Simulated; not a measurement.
```xyz
6

N    -0.1968    0.9849   -0.0416
Al    0.2438   -0.7023    0.1155
F     1.3940   -1.1550    1.2214
Br   -0.7198   -2.2725   -1.1542
H     0.2071    1.7375    0.5042
H    -0.8864    1.3432   -0.6914
```

All numbers below come from RKS PBE0-D4/def2-SVP.

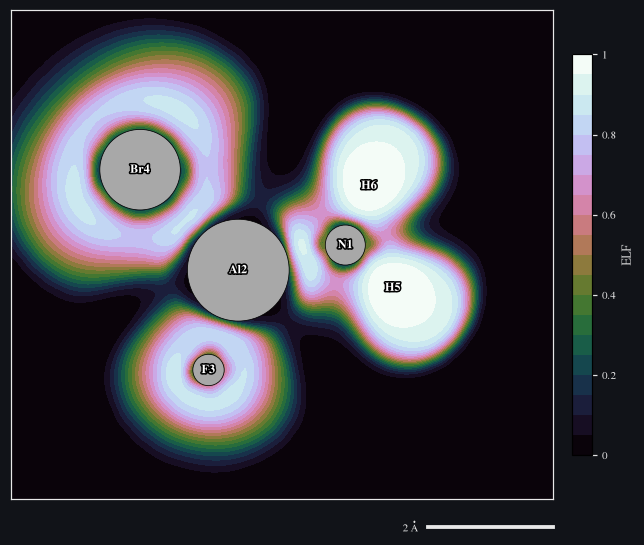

AlBrFH2N. ELF on the molecular plane. Grey discs cover the atomic cores.

Question: Interpret the plot.

Answer:
- Atoms in the plane: N, Al, F, Br and H.
- Al–F (1.66 Å): the ELF peaks at about 0.85 in the valence shell of F, 0.6 Å from its nucleus, and is about 0.25 at the midpoint.
- Al–N (1.75 Å): the ELF peaks at about 0.90 in the valence shell of N, 0.7 Å from its nucleus, and is about 0.60 at the midpoint.
- Al–Br (2.24 Å): the ELF peaks at about 0.85 in the valence shell of Br, 1.1 Å from its nucleus, and is about 0.85 at the midpoint.
- N–H (1.01 Å): the ELF climbs to about 1 towards the hydrogen, as it does in any bond to H; a covalent bond by its length.
- The ELF also peaks beside F3 and Br4, away from the bonds: lone-pair regions.

Time and hardware: the PBE0-D4/def2-SVP relaxation behind this (6 atoms in its input) took 22 s of wall time on 2 threads of AMD EPYC 9R14 (Zen 4), with a peak memory of 0.21 GiB. The host was shared, and the program was a development build.
